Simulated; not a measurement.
# Structure: 2H-WS₂ bilayer

2H-WS₂ bilayer; a = 3.171 Å in the plane. This is the relaxed structure, by r²SCAN with D4 dispersion.

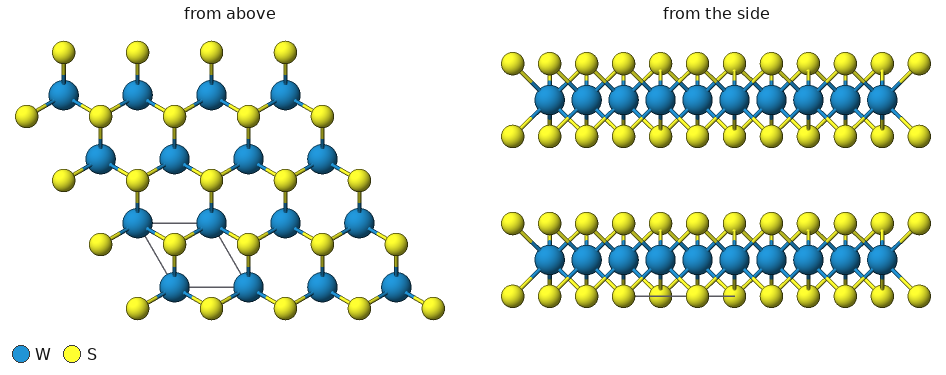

Two layers lie on one another. The gap between them, from the highest nuclei of one to the lowest of the next, measures 3.74 Å, and no bonds cross it. Atoms on its two sides lie straight above one another. Each W has six S neighbours, 2.41 Å away, at the corners of a trigonal prism. Seen from above, the lower neighbours of W hide right under the upper ones, as in any trigonal prism that stands upright.

Measured cost: 1.8 min on 4 threads of Arm Neoverse V2, shared host (cell relaxation, r2SCAN-D4, WS2, 6 atoms, k-mesh 12×12×1, cutoff 500 eV).
